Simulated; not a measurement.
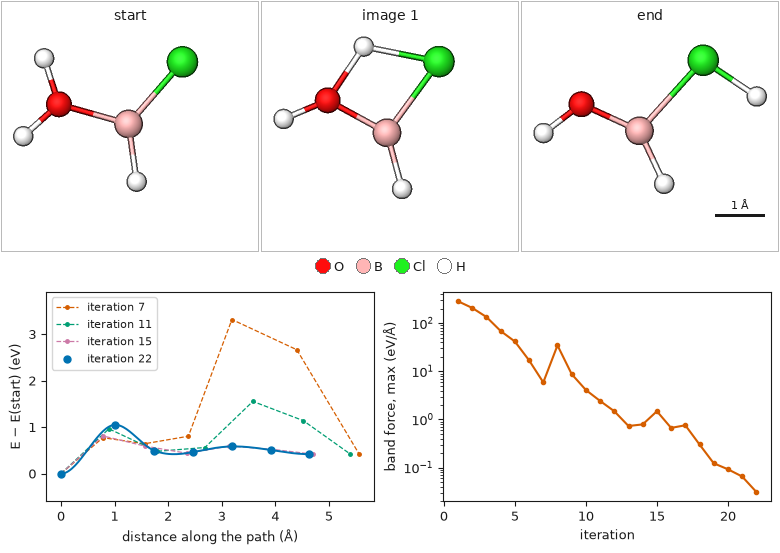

NEB run on BH₃OCl (charge +1). Images are numbered from 0 (start) to 6 (end). The plot follows the band through its iterations. The picture is a ball-and-stick view, seen face on.

The calculation used RKS PBE-D4/cc-pVDZ.

Input
```yaml
crystal:
  periodic: [false, false, false]
  atoms:
    - { symbol: O, position_ang: [-0.494405, 0.188598, -0.553242] }
    - { symbol: B, position_ang: [0.360756, -0.152076, 0.607945] }
    - { symbol: Cl, position_ang: [1.951987, -0.608705, 0.234375] }
    - { symbol: H, position_ang: [-1.437234, 0.468156, -0.457116] }
    - { symbol: H, position_ang: [-0.173565, 0.156552, -1.489136] }
    - { symbol: H, position_ang: [-0.207548, -0.052536, 1.657174] }
total_charge: 1
basis:
  gaussian: { orbitals: cc-pVDZ }
hamiltonian:
  xc: pbe
  dispersion: d4
neb:
  order_check: false
  images: 5
  f_tol: 0.05
  max_iterations: 60
  final_atoms:
    - { symbol: O, position_ang: [-1.20649127, 0.4061184, -0.57323236] }
    - { symbol: B, position_ang: [-0.22626679, 0.05364702, 0.21539577] }
    - { symbol: Cl, position_ang: [1.33204908, -0.34075842, -0.91080755] }
    - { symbol: H, position_ang: [-2.07030444, 0.63982522, -0.16543519] }
    - { symbol: H, position_ang: [2.1807013, -0.66528041, 0.05012429] }
    - { symbol: H, position_ang: [-0.00969689, -0.09356281, 1.38395504] }
  initial_path:
    images:
      - { positions_ang: [[-0.494405, 0.188598, -0.553242], [0.360756, -0.152076, 0.607945], [1.951987, -0.608705, 0.234375], [-1.437234, 0.468156, -0.457116], [-0.173565, 0.156552, -1.489136], [-0.207548, -0.052536, 1.657174]] }
      - { positions_ang: [[-0.57524322, 0.21584948, -0.55424561], [0.31604412, -0.13458805, 0.55399589], [1.87437433, -0.57545906, 0.11479609], [-1.50936816, 0.48951407, -0.42479453], [0.08414594, 0.06223654, -1.31104571], [-0.18996201, -0.05756398, 1.62129387]] }
      - { positions_ang: [[-0.65608144, 0.24310096, -0.55524922], [0.27133224, -0.11710011, 0.50004677], [1.79676165, -0.54221312, -0.00478281], [-1.58150232, 0.51087214, -0.39247306], [0.34185689, -0.03207891, -1.13295543], [-0.17237602, -0.06259197, 1.58541374]] }
      - { positions_ang: [[-0.73691966, 0.27035245, -0.55625282], [0.22662036, -0.09961216, 0.44609766], [1.71914898, -0.50896717, -0.12436172], [-1.65363648, 0.53223021, -0.36015159], [0.59956783, -0.12639437, -0.95486514], [-0.15479003, -0.06761995, 1.54953361]] }
      - { positions_ang: [[-0.89344353, 0.31560776, -0.56191267], [0.07565798, -0.04852577, 0.36919703], [1.59011568, -0.45289759, -0.38651033], [-1.7925258, 0.56809521, -0.29524612], [1.12661232, -0.30602305, -0.61986866], [-0.10642565, -0.07626757, 1.49434075]] }
      - { positions_ang: [[-1.0499674, 0.36086308, -0.56757252], [-0.07530441, 0.00256063, 0.2922964], [1.46108238, -0.39682801, -0.64865894], [-1.93141512, 0.60396022, -0.23034065], [1.65365681, -0.48565173, -0.28487219], [-0.05806127, -0.08491519, 1.4391479]] }
      - { positions_ang: [[-1.20649127, 0.4061184, -0.57323236], [-0.22626679, 0.05364702, 0.21539577], [1.33204908, -0.34075842, -0.91080755], [-2.07030444, 0.63982522, -0.16543519], [2.1807013, -0.66528041, 0.05012429], [-0.00969689, -0.09356281, 1.38395504]] }
```

Launched with:
```bash
dft run input.yaml --threads 1 --pin off --max-ram 2048MiB --backend cpu --events-out ev --progress --plain --runs-dir out
```

How did the profile develop, and is the result final?

Answer. The run is converged, with reservations. The band converged in 22 iterations. The largest component of the band force went from 290 to 0.031 eV/Å. The climbing image converged on the top of the path. Its vibrational analysis gives one imaginary mode (1191i cm⁻¹), as a transition state must have. The first iteration put the highest image at 104.81 eV. The energy climbs by 1.05 eV to image 1 and then falls by 0.63 eV, so the end point sits at +0.42 eV.

Wall-clock times: PBE-D4/cc-pVDZ vibrational analysis, 23 s; PBE-D4/cc-pVDZ path search (6 atoms), 1.8 min. They ran on one thread of Arm Neoverse V2. The times give a sense of scale, and aren't a controlled comparison. The hosts were shared, and the program was a development build.
